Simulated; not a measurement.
# Which metal contacts 1T-ZrS2? The Schottky-Mott estimate

If a metal and one layer of 1T-ZrS2 lined up by their vacuum levels alone, the barrier for electrons would be the work function less the affinity, and that for holes the ionisation energy less the work function. What does that give for common contact metals?

How it was computed: unnamed code, plane waves with PAW datasets (the program's set soft_2), PBE. Layers: cell and atoms relaxed with a dispersion term, band edges read against the vacuum level. Here the gap is 1.10 eV, the ionisation energy 6.40 eV and the affinity 5.30 eV. Metals: relaxed slabs of 7 layers at the tabulated experimental lattice constant, Fermi-Dirac smearing of 0.1 eV, Ni with spin. Labels allow 0.1 eV either way.

The runs side by side:

```
   metal  work function (eV)  barrier for electrons (eV)  barrier for holes (eV)               by the rule
Sc(0001)                3.59                       −1.71                    2.81  no barrier for electrons
 Al(111)                4.03                       −1.27                    2.37  no barrier for electrons
Hf(0001)                4.33                       −0.97                    2.07  no barrier for electrons
Ti(0001)                4.37                       −0.93                    2.03  no barrier for electrons
 Ag(111)                4.49                       −0.81                    1.91  no barrier for electrons
 Mo(110)                4.56                       −0.74                    1.84  no barrier for electrons
 Cu(111)                4.82                       −0.48                    1.58  no barrier for electrons
  W(110)                4.84                       −0.46                    1.56  no barrier for electrons
Ru(0001)                5.01                       −0.29                    1.39  no barrier for electrons
 Ni(111)                5.06                       −0.24                    1.34  no barrier for electrons
 Pd(111)                5.24                       −0.06                    1.16    at the conduction edge
 Au(111)                5.27                       −0.03                    1.13    at the conduction edge
 Pt(111)                5.71                        0.41                    0.69         favours electrons
```

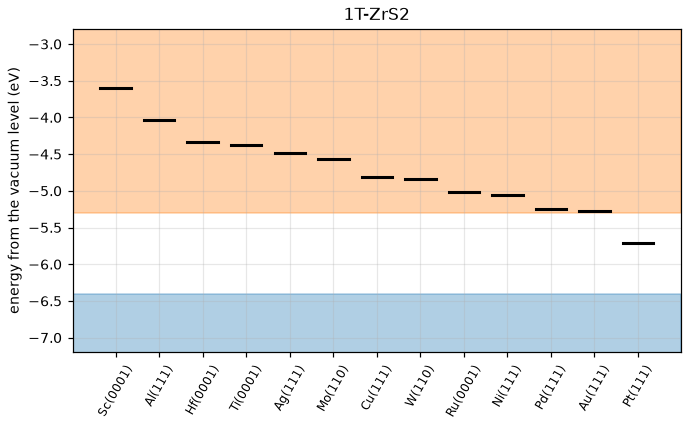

Fermi levels of the metals (black) against the layer's valence band (blue) and conduction band (orange).

**Answer.** By the rule the Fermi level lies over the conduction edge for 12, inside the gap for 1 and under the valence edge for 0 of the 13 metals. The middle of the gap lies 5.85 eV under the vacuum level: metals with a smaller work function favour electrons, those with a larger one holes. Worked for Cu(111): 4.82 − 5.30 = −0.48 eV and 6.40 − 4.82 = 1.58 eV, which add up to the gap, 1.10 eV.

What the numbers leave out: This is the limit without any interaction. A real contact lowers the metal's work function by compressing its electron tail, moves charge and can pin the Fermi level, so barriers at bonded contacts depend far less on the metal; van der Waals contacts come nearer to the rule. The layer is built from a prototype, and its stability was not tested. PBE gaps usually lie under quasiparticle gaps, which makes the two barriers together too small, and a missing barrier can be an artefact of that. Spin-orbit coupling is left out. The table is a selection: not every member that was run is listed.

Wall times in the study that this comes from, which may hold more runs than are used here, on shared hosts:

| run | level | formula | atoms | k-mesh | cutoff | hardware | runs | wall time |
| --- | --- | --- | --- | --- | --- | --- | --- | --- |
| cell relaxation | PBE-D3(BJ) | ZrS2 | 3 | 12×12×1 | 420 eV | 2 threads of Arm Neoverse V2 | 1 | 21 s |
| SCF, bands and DOS | PBE-D3(BJ) | ZrS2 | 3 | 18×18×1 | 420 eV | 2 threads of Arm Neoverse V2 | 1 | 9.7 s |
| SCF and bands | PBE-D3(BJ) | ZrS2 | 3 | 18×18×1 | 420 eV | 2 threads of Arm Neoverse V2 | 2 | 11 s each |
| SCF | PBE | Sc | 7 | 14×14×1 | 420 eV to 1350 eV | 2 threads of Intel Xeon 6975P-C (Granite Rapids) | 3 | 40 s to 3.2 min each |
| SCF | LDA | Sc | 7 | 14×14×1 | 420 eV to 1061.2 eV | 2 threads of Intel Xeon 6975P-C (Granite Rapids) | 2 | 42 s to 3.1 min each |
| SCF | PBEsol | Sc | 7 | 14×14×1 | 420 eV | 2 threads of Intel Xeon 6975P-C (Granite Rapids) | 1 | 42 s |
| SCF | RPBE | Sc | 7 | 14×14×1 | 420 eV | 2 threads of Intel Xeon 6975P-C (Granite Rapids) | 1 | 43 s |
| SCF | r2SCAN | Sc | 7 | 14×14×1 | 500 eV | 2 threads of Intel Xeon 6975P-C (Granite Rapids) | 1 | 67 s |
| relaxation of atoms | PBE | Sc | 7 | 14×14×1 | 420 eV | 2 threads of Intel Xeon 6975P-C (Granite Rapids) | 1 | 50 s |
| SCF | PBE | Al | 7 | 16×16×1 | 420 eV to 570 eV | 2 threads of Arm Neoverse V2 | 3 | 8.6 to 12 s each |
| SCF | LDA | Al | 7 | 16×16×1 | 420 eV to 598.7 eV | 2 threads of Arm Neoverse V2 | 2 | 8.1 to 12 s each |
| SCF | PBEsol | Al | 7 | 16×16×1 | 420 eV | 2 threads of Arm Neoverse V2 | 1 | 7.6 s |
| SCF | RPBE | Al | 7 | 16×16×1 | 420 eV | 2 threads of Arm Neoverse V2 | 1 | 7.6 s |
| SCF | r2SCAN | Al | 7 | 16×16×1 | 500 eV | 2 threads of Arm Neoverse V2 | 1 | 16 s |
| relaxation of atoms | PBE | Al | 7 | 16×16×1 | 420 eV | 2 threads of Arm Neoverse V2 | 1 | 13 s |
| SCF | PBE | Hf | 7 | 15×15×1 | 420 eV to 1230 eV | 4 threads of Intel Xeon 6975P-C (Granite Rapids) | 3 | 51 s to 2.9 min each |
| SCF | LDA | Hf | 7 | 15×15×1 | 420 eV to 789.1 eV | 4 threads of Intel Xeon 6975P-C (Granite Rapids) | 2 | 45 to 48 s each |
| SCF | PBEsol | Hf | 7 | 15×15×1 | 420 eV | 4 threads of Intel Xeon 6975P-C (Granite Rapids) | 1 | 49 s |
| SCF | RPBE | Hf | 7 | 15×15×1 | 420 eV | 4 threads of Intel Xeon 6975P-C (Granite Rapids) | 1 | 49 s |
| SCF | r2SCAN | Hf | 7 | 15×15×1 | 500 eV | 4 threads of Intel Xeon 6975P-C (Granite Rapids) | 1 | 85 s |
| relaxation of atoms | PBE | Hf | 7 | 15×15×1 | 420 eV | 4 threads of Intel Xeon 6975P-C (Granite Rapids) | 1 | 2.8 min |
| SCF | PBE, spin-orbit | Hf | 7 | 15×15×1 | 420 eV | 4 threads of Intel Xeon 6975P-C (Granite Rapids) | 1 | 5.3 min |
| SCF | PBE | Ti | 7 | 16×16×1 | 420 eV to 1230 eV | 2 threads of Arm Neoverse N1 | 3 | 63 s to 7.6 min each |
| SCF | LDA | Ti | 7 | 16×16×1 | 420 eV to 1142.9 eV | 2 threads of Arm Neoverse N1 | 2 | 63 s to 6.5 min each |
| SCF | PBEsol | Ti | 7 | 16×16×1 | 420 eV | 2 threads of Arm Neoverse N1 | 1 | 62 s |
| SCF | RPBE | Ti | 7 | 16×16×1 | 420 eV | 2 threads of Arm Neoverse N1 | 1 | 60 s |
| SCF | r2SCAN | Ti | 7 | 16×16×1 | 500 eV | 2 threads of Arm Neoverse N1 | 1 | 2.1 min |
| relaxation of atoms | PBE | Ti | 7 | 16×16×1 | 420 eV | 2 threads of Arm Neoverse N1 | 1 | 3.1 min |
| SCF | PBE | various | 7 | 16×16×1 to 18×18×1 | 420 eV to 1800 eV | 4 threads of Arm Neoverse N1 | 24 | 37 s to 23 min each |
| SCF | LDA | various | 7 | 16×16×1 to 18×18×1 | 420 eV to 1251.7 eV | 4 threads of Arm Neoverse N1 | 16 | 36 s to 5.9 min each |
| SCF | PBEsol | various | 7 | 16×16×1 to 18×18×1 | 420 eV | 4 threads of Arm Neoverse N1 | 8 | 37 s to 1.7 min each |
| SCF | RPBE | various | 7 | 16×16×1 to 18×18×1 | 420 eV | 4 threads of Arm Neoverse N1 | 8 | 36 s to 1.7 min each |
| SCF | r2SCAN | various | 7 | 16×16×1 to 18×18×1 | 500 eV | 4 threads of Arm Neoverse N1 | 8 | 73 s to 3.1 min each |
| relaxation of atoms | PBE | various | 7 | 16×16×1 to 18×18×1 | 420 eV | 4 threads of Arm Neoverse N1 | 8 | 82 s to 4.4 min each |
| SCF | PBE, spin-orbit | various | 7 | 16×16×1 to 17×17×1 | 420 eV | 4 threads of Arm Neoverse N1 | 7 | 4.8 to 13 min each |
| SCF | PBE, spin-polarised | Ni | 7 | 19×19×1 | 420 eV to 1400 eV | 4 threads of Arm Neoverse N1 | 2 | 2.9 to 15 min each |
| SCF | LDA, spin-polarised | Ni | 7 | 19×19×1 | 420 eV to 1333.4 eV | 4 threads of Arm Neoverse N1 | 2 | 3.7 to 14 min each |
| SCF | PBEsol, spin-polarised | Ni | 7 | 19×19×1 | 420 eV | 4 threads of Arm Neoverse N1 | 1 | 2.9 min |
| SCF | RPBE, spin-polarised | Ni | 7 | 19×19×1 | 420 eV | 4 threads of Arm Neoverse N1 | 1 | 2.8 min |
| SCF | r2SCAN, spin-polarised | Ni | 7 | 19×19×1 | 500 eV | 4 threads of Arm Neoverse N1 | 1 | 34 min |
| relaxation of atoms | PBE, spin-polarised | Ni | 7 | 19×19×1 | 420 eV | 4 threads of Arm Neoverse N1 | 1 | 4.9 min |

[Logs are printed without paths, hosts, clocks, repeated set-up lines and the standing remarks that a program may print on its own settings, such as how far it seeks lower states.]
